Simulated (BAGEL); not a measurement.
**GaAlH4O (SMILES [AlH2][O][GaH2]): levels of theory compared**

We compute a comparison of 5 runs (HF/def2-SVPD, B3LYP/6-31G*, B3LYP/def2-SVPD, PBE0/def2-SVPD, RI-MP2/def2-SVPD) of GaAlH4O. 

The calculation is run with BAGEL 1.2.2.

9 further runs of the same task are left out: 8 that didn't finish, 1 set aside as unsound or not needed.

## (1) The structure to begin with

The species is GaAlH4O (7 atoms), meant as a singlet with charge 0. SMILES: `[AlH2][O][GaH2]`. Geometry: a GFN2-xTB relaxation, a rough one for these elements and not checked as a minimum.

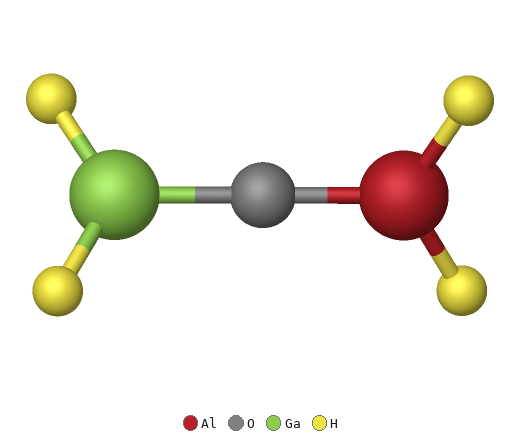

The structure, seen from a chosen angle (aluminium red, oxygen grey, gallium green, hydrogen yellow).

## (2) A single-point energy at HF/def2-SVPD (density fitting with qzvpp-jkfit) (run 1)

Contents of input.json:

```json
{ "bagel" : [

{
  "title" : "molecule",
  "basis" : "def2-svpd.json",
  "df_basis" : "qzvpp-jkfit",
  "angstrom" : true,
  "geometry" : [
    { "atom" : "Al", "xyz" : [   -1.425750,    0.053540,   -0.940530 ] },
    { "atom" : "O", "xyz" : [   -0.027230,    0.002820,   -0.018210 ] },
    { "atom" : "Ga", "xyz" : [    1.446260,   -0.051820,    0.952040 ] },
    { "atom" : "H", "xyz" : [   -2.295360,   -1.208530,   -1.020910 ] },
    { "atom" : "H", "xyz" : [   -1.777930,    1.358760,   -1.666120 ] },
    { "atom" : "H", "xyz" : [    1.486350,    0.817690,    2.239460 ] },
    { "atom" : "H", "xyz" : [    2.593660,   -0.972460,    0.454270 ] }
  ]
},
{ "title" : "hf" },
{ "title" : "print", "file" : "orbitals.molden", "orbitals" : true }

]}
```

The basis set def2-SVPD is read from a file made from the Basis Set Exchange's data (not shown).

Started as:

```sh
$ BAGEL_NUM_THREADS=1 BAGEL input.json > input.out
```

Standard output:

```text
* using 1 threads per process

  ===============================================================
  ===============================================================

  *** Geometry ***

  { "atom" : "Al", "xyz" : [     -2.694277,      0.101176,     -1.777344 ] },
  { "atom" : "O", "xyz" : [     -0.051457,      0.005329,     -0.034412 ] },
  { "atom" : "Ga", "xyz" : [      2.733035,     -0.097926,      1.799095 ] },
  { "atom" : "H", "xyz" : [     -4.337602,     -2.283791,     -1.929240 ] },
  { "atom" : "H", "xyz" : [     -3.359801,      2.567684,     -3.148510 ] },
  { "atom" : "H", "xyz" : [      2.808794,      1.545210,      4.231966 ] },
  { "atom" : "H", "xyz" : [      4.901307,     -1.837683,      0.858446 ] },

  Number of auxiliary basis functions:      543

  Since a DF basis is specified, we compute 2- and 3-index integrals:
    o Being stored without compression. Storage requirement is 0.059 GB

  Number of basis functions:      117
  Number of electrons      :       56

    * METHOD: MOLECULE                             0.33

  *** RHF ***

  === Nuclear Repulsion ===
   216.7120146677

      * DIIS with orbital gradients will be used.

  === RHF iteration (def2-svpd.json) ===
      0      -2241.74130659          0.02015249           0.16
      1      -2241.81104179          0.02126992           0.16
      2      -2242.03906902          0.00155514           0.16
      3      -2242.04110193          0.00041275           0.15
      4      -2242.04121391          0.00012773           0.16
      5      -2242.04122556          0.00001362           0.16
      6      -2242.04122579          0.00000329           0.16
      7      -2242.04122581          0.00000108           0.16
      8      -2242.04122581          0.00000029           0.16
      9      -2242.04122581          0.00000011           0.16
     10      -2242.04122581          0.00000004           0.15
     11      -2242.04122581          0.00000001           0.16
     12      -2242.04122581          0.00000000           0.16
    * SCF iteration converged.

    * Permanent dipole moment:
           (   -0.260325,     0.004852,    -0.166862) a.u.

    * METHOD: HF                                   2.40

    * METHOD: PRINT                                0.02

  ===============================================================
```

Run time: 3 s. Hardware: 1 thread of Arm Neoverse V2, shared host; peak memory 0.19 GiB.

## (3) The energy at B3LYP/6-31G(d) (density fitting with qzvpp-jkfit, spherical functions) (run 2)

Contents of dft.json:

```json
{ "bagel": [

{
  "title": "molecule",
  "basis": "6-31gs.json",
  "df_basis": "qzvpp-jkfit",
  "angstrom": true,
  "geometry": [
    { "atom": "Al", "xyz": [   -1.425750,    0.053540,   -0.940530 ] },
    { "atom": "O", "xyz": [   -0.027230,    0.002820,   -0.018210 ] },
    { "atom": "Ga", "xyz": [    1.446260,   -0.051820,    0.952040 ] },
    { "atom": "H", "xyz": [   -2.295360,   -1.208530,   -1.020910 ] },
    { "atom": "H", "xyz": [   -1.777930,    1.358760,   -1.666120 ] },
    { "atom": "H", "xyz": [    1.486350,    0.817690,    2.239460 ] },
    { "atom": "H", "xyz": [    2.593660,   -0.972460,    0.454270 ] }
  ]
},
{
  "title": "ks",
  "xc_func": "b3lyp"
},
{
  "title": "print",
  "file": "orbitals.molden",
  "orbitals": true
}

]}
```

The basis set 6-31G* is read from a file made from the Basis Set Exchange's data (not shown).

Started as:

```sh
$ BAGEL_NUM_THREADS=1 BAGEL dft.json > dft.out
```

Standard output:

```text
* using 1 threads per process

  ===============================================================
  ===============================================================

  *** Geometry ***

  { "atom" : "Al", "xyz" : [     -2.694277,      0.101176,     -1.777344 ] },
  { "atom" : "O", "xyz" : [     -0.051457,      0.005329,     -0.034412 ] },
  { "atom" : "Ga", "xyz" : [      2.733035,     -0.097926,      1.799095 ] },
  { "atom" : "H", "xyz" : [     -4.337602,     -2.283791,     -1.929240 ] },
  { "atom" : "H", "xyz" : [     -3.359801,      2.567684,     -3.148510 ] },
  { "atom" : "H", "xyz" : [      2.808794,      1.545210,      4.231966 ] },
  { "atom" : "H", "xyz" : [      4.901307,     -1.837683,      0.858446 ] },

  Number of auxiliary basis functions:      543

  Since a DF basis is specified, we compute 2- and 3-index integrals:
    o Being stored without compression. Storage requirement is 0.023 GB

  Number of basis functions:       72
  Number of electrons      :       56

    * METHOD: MOLECULE                             0.29

  *** Kohn-Sham DFT ***

    * Removing 10267 points whose weight is below 1.00e-10
    * Grid points: 94075

  === Nuclear Repulsion ===
   216.7120146677

       - DIIS with orbital gradients will be used.

  === KS iteration (b3lyp / 6-31gs.json) ===
      0      -2178.72031603          0.10456266           0.35
      1      -1946.77118170          0.19486490           0.33
      2      -2055.86417901          0.09812365           0.33
      3      -2005.86221718          0.19151488           0.33
      4      -2136.03687013          0.16236360           0.33
      5      -2138.04966919          0.16160468           0.33
      6      -2137.81212660          0.16263788           0.33
      7      -2141.64920844          0.16330033           0.34
      8      -2058.55372183          0.12670218           0.34
      9      -2236.92213557          0.09547726           0.34
     10      -2149.05557884          0.19289906           0.34
     11      -2146.56945202          0.19211091           0.33
     12      -2146.54197542          0.19193401           0.33
     13      -2145.68975082          0.19711543           0.34
     14      -2214.20272152          0.12552062           0.33
     15      -2228.83146517          0.14948457           0.33
     16      -2242.22630663          0.08504005           0.34
     17      -2241.63689210          0.07306666           0.34
     18      -2244.34004456          0.03371678           0.33
     19      -2244.69342847          0.00723311           0.33
     20      -2244.68859363          0.01086335           0.34
     21      -2244.72571594          0.00241190           0.34
     22      -2244.72753085          0.00031634           0.34
     23      -2244.72755825          0.00004010           0.33
     24      -2244.72755871          0.00000736           0.33
     25      -2244.72755874          0.00000210           0.33
     26      -2244.72755874          0.00000040           0.33
     27      -2244.72755874          0.00000063           0.33
     28      -2244.72755874          0.00000004           0.33
     29      -2244.72755874          0.00000003           0.33
     30      -2244.72755874          0.00000000           0.33
    * SCF iteration converged.

    * Permanent dipole moment:
           (   -0.231522,     0.005339,    -0.149203) a.u.

    * METHOD: KS                                  10.74

    * METHOD: PRINT                                0.01

  ===============================================================
```

Wall time 11 s (1 thread of Arm Neoverse V2, shared host); peak memory 0.37 GiB.

## (4) The energy at B3LYP/def2-SVPD (density fitting with qzvpp-jkfit) (run 3)

Contents of job.json:

```json
{ "bagel" : [

{
  "title" : "molecule",
  "basis" : "def2-svpd.json",
  "df_basis" : "qzvpp-jkfit",
  "angstrom" : "true",
  "geometry" : [
    { "atom" : "Al", "xyz" : [      -1.425750,       0.053540,      -0.940530 ] },
    { "atom" : "O", "xyz" : [      -0.027230,       0.002820,      -0.018210 ] },
    { "atom" : "Ga", "xyz" : [       1.446260,      -0.051820,       0.952040 ] },
    { "atom" : "H", "xyz" : [      -2.295360,      -1.208530,      -1.020910 ] },
    { "atom" : "H", "xyz" : [      -1.777930,       1.358760,      -1.666120 ] },
    { "atom" : "H", "xyz" : [       1.486350,       0.817690,       2.239460 ] },
    { "atom" : "H", "xyz" : [       2.593660,      -0.972460,       0.454270 ] }
  ]
},

{ "title" : "ks", "xc_func" : "b3lyp" },

{ "title" : "print", "file" : "orbitals.molden", "orbitals" : "true" }

]}
```

The basis set def2-SVPD is read from a file made from the Basis Set Exchange's data (not shown).

Started as:

```sh
$ BAGEL_NUM_THREADS=1 BAGEL job.json > job.out
```

Standard output:

```text
* using 1 threads per process

  ===============================================================
  ===============================================================

  *** Geometry ***

  { "atom" : "Al", "xyz" : [     -2.694277,      0.101176,     -1.777344 ] },
  { "atom" : "O", "xyz" : [     -0.051457,      0.005329,     -0.034412 ] },
  { "atom" : "Ga", "xyz" : [      2.733035,     -0.097926,      1.799095 ] },
  { "atom" : "H", "xyz" : [     -4.337602,     -2.283791,     -1.929240 ] },
  { "atom" : "H", "xyz" : [     -3.359801,      2.567684,     -3.148510 ] },
  { "atom" : "H", "xyz" : [      2.808794,      1.545210,      4.231966 ] },
  { "atom" : "H", "xyz" : [      4.901307,     -1.837683,      0.858446 ] },

  Number of auxiliary basis functions:      543

  Since a DF basis is specified, we compute 2- and 3-index integrals:
    o Being stored without compression. Storage requirement is 0.059 GB

  Number of basis functions:      117
  Number of electrons      :       56

    * METHOD: MOLECULE                             0.33

  *** Kohn-Sham DFT ***

    * Removing 10267 points whose weight is below 1.00e-10
    * Grid points: 94075

  === Nuclear Repulsion ===
   216.7120146677

       - DIIS with orbital gradients will be used.

  === KS iteration (b3lyp / def2-svpd.json) ===
      0      -2190.23961511          0.08042428           0.55
      1      -1940.67878657          0.15635195           0.52
      2      -2070.07848692          0.09151279           0.53
      3      -2131.54881155          0.12416853           0.52
      4      -2212.50468843          0.09751341           0.52
      5      -2145.50811195          0.13811908           0.52
      6      -2146.41159759          0.13805806           0.52
      7      -2141.24279312          0.15176128           0.53
      8      -2081.99024674          0.12472907           0.53
      9      -2235.99797763          0.05969929           0.53
     10      -2174.81550501          0.16724006           0.53
     11      -2177.67778414          0.17932669           0.54
     12      -2239.87407023          0.09564444           0.53
     13      -2244.24599346          0.02459433           0.54
     14      -2244.10413291          0.03360854           0.53
     15      -2244.55386824          0.01324464           0.54
     16      -2244.65859848          0.00253186           0.54
     17      -2244.66200717          0.00028394           0.54
     18      -2244.66205240          0.00003503           0.54
     19      -2244.66205319          0.00000560           0.53
     20      -2244.66205320          0.00000379           0.54
     21      -2244.66205321          0.00000019           0.55
     22      -2244.66205321          0.00000003           0.54
     23      -2244.66205321          0.00000001           0.53
     24      -2244.66205321          0.00000000           0.51
    * SCF iteration converged.

    * Permanent dipole moment:
           (   -0.234273,     0.005092,    -0.150763) a.u.

    * METHOD: KS                                  13.75

    * METHOD: PRINT                                0.02

  ===============================================================
```

Wall time 14 s (1 thread of Arm Neoverse V2, shared host); peak memory 0.53 GiB.

Run 4 isn't shown in full; the table further down has it.

## (5) The energy at RI-MP2/def2-SVPD (density fitting with qzvpp-jkfit) (run 5)

Contents of input.json:

```json
{ "bagel" : [

{
  "title" : "molecule",
  "basis" : "def2-svpd.json",
  "df_basis" : "qzvpp-jkfit",
  "angstrom" : true,
  "geometry" : [
    { "atom" : "Al", "xyz" : [      -1.425750,       0.053540,      -0.940530 ] },
    { "atom" : "O", "xyz" : [      -0.027230,       0.002820,      -0.018210 ] },
    { "atom" : "Ga", "xyz" : [       1.446260,      -0.051820,       0.952040 ] },
    { "atom" : "H", "xyz" : [      -2.295360,      -1.208530,      -1.020910 ] },
    { "atom" : "H", "xyz" : [      -1.777930,       1.358760,      -1.666120 ] },
    { "atom" : "H", "xyz" : [       1.486350,       0.817690,       2.239460 ] },
    { "atom" : "H", "xyz" : [       2.593660,      -0.972460,       0.454270 ] }
  ]
},

{
  "title" : "hf"
},

{
  "title" : "mp2",
  "ncore" : 15
}

]}
```

The basis set def2-SVPD is read from a file made from the Basis Set Exchange's data (not shown).

Started as:

```sh
$ BAGEL_NUM_THREADS=1 BAGEL input.json > input.out
```

Standard output:

```text
* using 1 threads per process

  ===============================================================
  ===============================================================

  *** Geometry ***

  { "atom" : "Al", "xyz" : [     -2.694277,      0.101176,     -1.777344 ] },
  { "atom" : "O", "xyz" : [     -0.051457,      0.005329,     -0.034412 ] },
  { "atom" : "Ga", "xyz" : [      2.733035,     -0.097926,      1.799095 ] },
  { "atom" : "H", "xyz" : [     -4.337602,     -2.283791,     -1.929240 ] },
  { "atom" : "H", "xyz" : [     -3.359801,      2.567684,     -3.148510 ] },
  { "atom" : "H", "xyz" : [      2.808794,      1.545210,      4.231966 ] },
  { "atom" : "H", "xyz" : [      4.901307,     -1.837683,      0.858446 ] },

  Number of auxiliary basis functions:      543

  Since a DF basis is specified, we compute 2- and 3-index integrals:
    o Being stored without compression. Storage requirement is 0.059 GB

  Number of basis functions:      117
  Number of electrons      :       56

    * METHOD: MOLECULE                             0.32

  *** RHF ***

  === Nuclear Repulsion ===
   216.7120146677

      * DIIS with orbital gradients will be used.

  === RHF iteration (def2-svpd.json) ===
      0      -2241.74130659          0.02015249           0.15
      1      -2241.81104179          0.02126992           0.15
      2      -2242.03906902          0.00155514           0.15
      3      -2242.04110193          0.00041275           0.15
      4      -2242.04121391          0.00012773           0.15
      5      -2242.04122556          0.00001362           0.15
      6      -2242.04122579          0.00000329           0.15
      7      -2242.04122581          0.00000108           0.15
      8      -2242.04122581          0.00000029           0.15
      9      -2242.04122581          0.00000011           0.15
     10      -2242.04122581          0.00000004           0.15
     11      -2242.04122581          0.00000001           0.15
     12      -2242.04122581          0.00000000           0.15
    * SCF iteration converged.

    * Permanent dipole moment:
           (   -0.260325,     0.004852,    -0.166862) a.u.

    * METHOD: HF                                   2.30

  *** RHF ***

  === Nuclear Repulsion ===
   216.7120146677

      * DIIS with orbital gradients will be used.

  === RHF iteration (def2-svpd.json) ===
      0      -2242.04122581          0.00000000           0.15
    * SCF iteration converged.

    * Permanent dipole moment:
           (   -0.260325,     0.004852,    -0.166862) a.u.

  === DF-MP2 calculation ===

    * freezing 15 orbitals
    * 3-index integral transformation done
    * assembly done

      MP2 correlation energy:   -0.4873873864      0.09

      MP2 total energy:       -2242.5286131972

    * METHOD: MP2                                  0.40

  ===============================================================
```

Run time: 3.3 s. Hardware: 1 thread of Arm Neoverse V2, shared host; peak memory 0.19 GiB.

## (6) Overview of the runs

```
run                                                                 level  frozen core orbitals   energy (Eh)  dipole moment (D)  HOMO energy (eV)  LUMO energy (eV)  wall time
  1                       HF/def2-SVPD (density fitting with qzvpp-jkfit)                     –  -2242.041226               0.79            -11.22              1.48        3 s
  2  B3LYP/6-31G* (density fitting with qzvpp-jkfit, spherical functions)                     –  -2244.727559               0.70             -7.64             -1.46       11 s
  3                    B3LYP/def2-SVPD (density fitting with qzvpp-jkfit)                     –  -2244.662053               0.71             -7.75             -1.54       14 s
  4                     PBE0/def2-SVPD (density fitting with qzvpp-jkfit)                     –  -2244.127491               0.72             -7.95             -1.25       13 s
  5                   RI-MP2/def2-SVPD (density fitting with qzvpp-jkfit)                    15  -2242.528613                  –                 –                 –      3.3 s
```

## (7) What came out

| quantity | value |
| --- | --- |
| run 5: total energy | -2242.52861 Eh |
| run 5: correlation energy (15 core orbitals frozen) | -487.4 mEh |

Over runs 1, 2, 3, 4 the dipole moment (its size) runs from 0.70 D (B3LYP/6-31G*) to 0.79 D (HF/def2-SVPD). The two ends differ in method and basis. Over runs 1, 2, 3, 4 the HOMO–LUMO gap runs from 6.17 eV (B3LYP/6-31G*) to 12.70 eV (HF/def2-SVPD). Totals of different functionals can't be ranked against each other. All runs together took 45 s, the longest 14 s.
